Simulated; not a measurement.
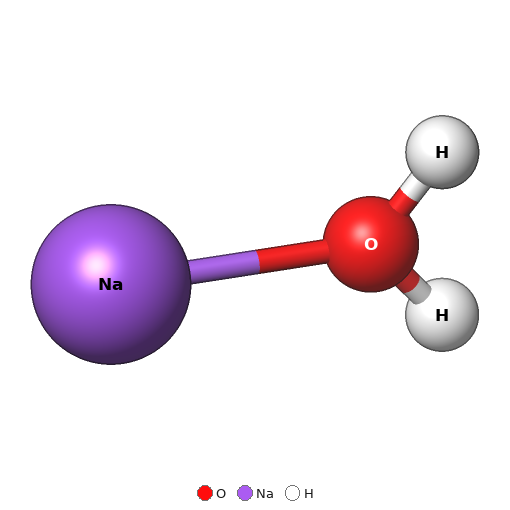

Simulated data, not a measurement (program: the program).

Ball-and-stick drawing of a structure. Every bond is drawn as one stick, whatever its order.

The species has charge +1 and is a spin singlet.

Which formula does it have?

H₂NaO⁺, 4 atoms: 2 hydrogen, 1 sodium and 1 oxygen.

How many bonds of each kind are drawn?

2 O–H, 1 Na–O. Sticks follow a distance rule.

Time and hardware: the run behind this (4 atoms in its input) took 20 s of wall time on 2 threads of Arm Neoverse V2. The host was shared with other jobs. The program was a development build.
